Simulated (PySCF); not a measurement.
# EPR calculation of C8H6FO

System: C8H6FO, multiplicity 2.
Method: UKS B3LYP, pcH-1 on C F H O, non-relativistic, mean-field spin-orbit, GIAO (PySCF 2.14.0).

It belongs to a series of runs on one base structure; here: H removed from sp2 C.

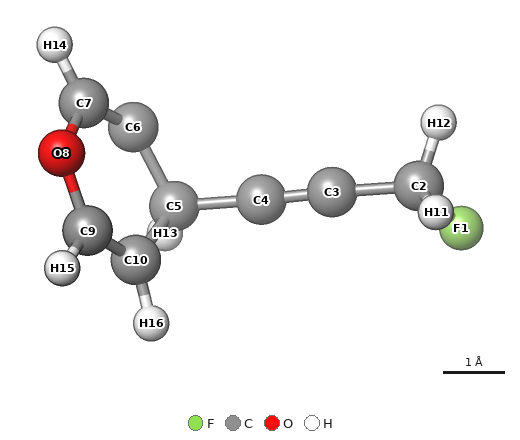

The structure as given in the input (ball-and-stick view, seen at a tilt; atoms are numbered from 1 in the order of the input).

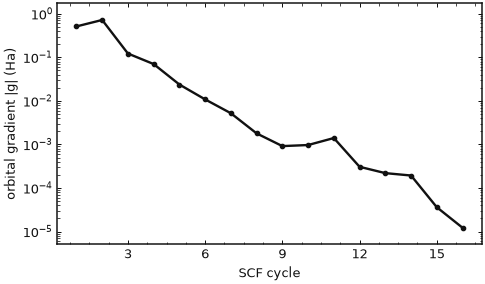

Convergence of the self-consistent field: orbital gradient |g| against the SCF cycle. All cycles printed in the log are drawn one after another.

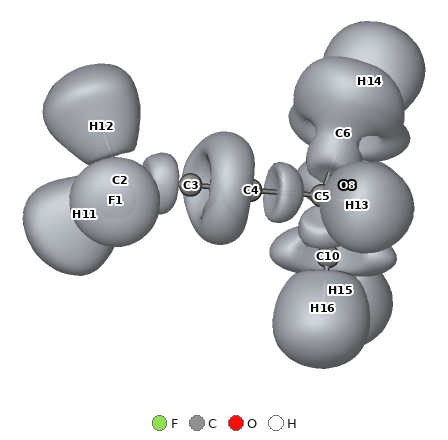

Isosurface of the electron localisation function at 0.75 (grey), seen at an oblique angle. Only the valence region is drawn (cores and ρ < 0.01 e/Å³ removed). Values along some short contacts: C–C (1.20 Å): the ELF peaks at about 0.85 between the atoms; a multiple bond by its length, whose ELF region spreads away from the axis.

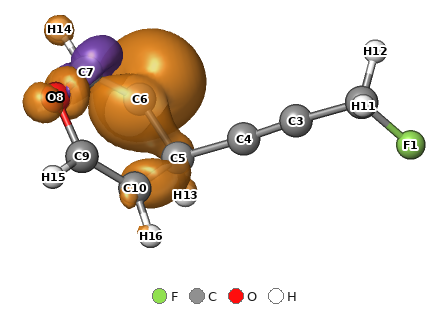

Isosurfaces of the spin density (α minus β) at +0.02 (orange) and −0.02 e/Å³ (purple), seen at a tilt. The unpaired spin (1 electron) lies mostly on C6 (about 0.8), in electrons by Hirshfeld's partition.

The input and output of the run follow.

## Input
```
{"job": {"kind": "epr", "basis": "pcH-1"}, "charge": 0, "multiplicity": 2}
F      4.020064    -1.334192     0.155583
C      3.311691    -0.190076     0.455424
C      1.926802    -0.306241     0.048207
C      0.800595    -0.477666    -0.327974
C     -0.589985    -0.603428    -0.739301
C     -1.068048     0.599009    -1.445788
C     -1.930911     1.484152    -1.038194
O     -2.563332     1.386345     0.204319
C     -2.327347     0.229744     0.860313
C     -1.494938    -0.732673     0.486357
H      3.389198    -0.044446     1.540046
H      3.802245     0.635345    -0.075054
H     -0.677912    -1.504589    -1.364000
H     -2.261272     2.354251    -1.580020
H     -2.938000     0.154902     1.750229
H     -1.406448    -1.641493     1.058442
```

The first line tells a small driver script what to run in PySCF; the rest is the geometry in Å.

Launch command:
```bash
OMP_NUM_THREADS=1 python <driver script> task.json out
```

## The program's output
```
UKS, coarse grid
  cycle   1  E = -483.24760446  |g| = 5.11e-01
  cycle   2  E = -483.17668188  |g| = 7.19e-01
  cycle   3  E = -483.33674838  |g| = 1.22e-01
  cycle   4  E = -483.34092645  |g| = 6.99e-02
  cycle   5  E = -483.34307318  |g| = 2.37e-02
  cycle   6  E = -483.34331920  |g| = 1.08e-02
  cycle   7  E = -483.34337917  |g| = 5.19e-03
  cycle   8  E = -483.34340170  |g| = 1.79e-03
  cycle   9  E = -483.34340995  |g| = 9.14e-04
UKS, final grid
  cycle   1  E = -483.34333505  |g| = 9.67e-04
  cycle   2  E = -483.34333503  |g| = 1.40e-03
  cycle   3  E = -483.34333596  |g| = 3.06e-04
  cycle   4  E = -483.34333607  |g| = 2.19e-04
  cycle   5  E = -483.34333618  |g| = 1.93e-04
  cycle   6  E = -483.34333620  |g| = 3.61e-05
  cycle   7  E = -483.34333620  |g| = 1.22e-05
E = -483.34333620 Eh   <S^2> = 0.7590 (exact 0.7500)
g shifts (ppm)      1          2          3
  rmc          -170       -170       -170
  gc             44          3         14
  oz_so       -1149         87       1274
  total       -1275        -80       1118
hyperfine (MHz)  atom isotope    a_iso     a_fc   dipolar eigenvalues
    0   19F      -0.94      -0.94     -0.40     -0.09      0.49
    1   13C       0.10       0.10     -0.18     -0.15      0.33
    2   13C      -0.47      -0.47     -0.86     -0.27      1.13
    3   13C       4.37       4.37     -1.31     -1.00      2.31
    4   13C      10.00      10.00     -7.04     -5.75     12.79
    5   13C     407.52     407.52    -78.53    -56.85    135.38
    6   13C      57.32      57.32    -18.39      1.73     16.67
    7   17O     -10.58     -10.58    -26.51     10.87     15.64
    8   13C      -2.11      -2.11     -1.24     -0.34      1.57
    9   13C      34.63      34.63     -6.45     -5.14     11.59
   10    1H      -0.07      -0.07     -0.47     -0.43      0.90
   11    1H      -0.35      -0.35     -0.60     -0.56      1.16
   12    1H      32.44      32.44     -6.92     -5.58     12.50
   13    1H      45.81      45.81     -6.22     -4.47     10.70
   14    1H      12.95      12.95     -1.79     -0.98      2.78
   15    1H      26.17      26.17     -3.68     -1.33      5.01
```

## Results in brief

```tsv
quantity	value
outcome	converged
total energy	−483.343336 hartree
⟨S²⟩	0.759
isotropic g	2.0022
hardware	1 CPU thread, shared host
wall time	2 min
peak memory	1.1 GiB
```

Hardware: one thread of Arm Neoverse V2. The machine was shared with other jobs.
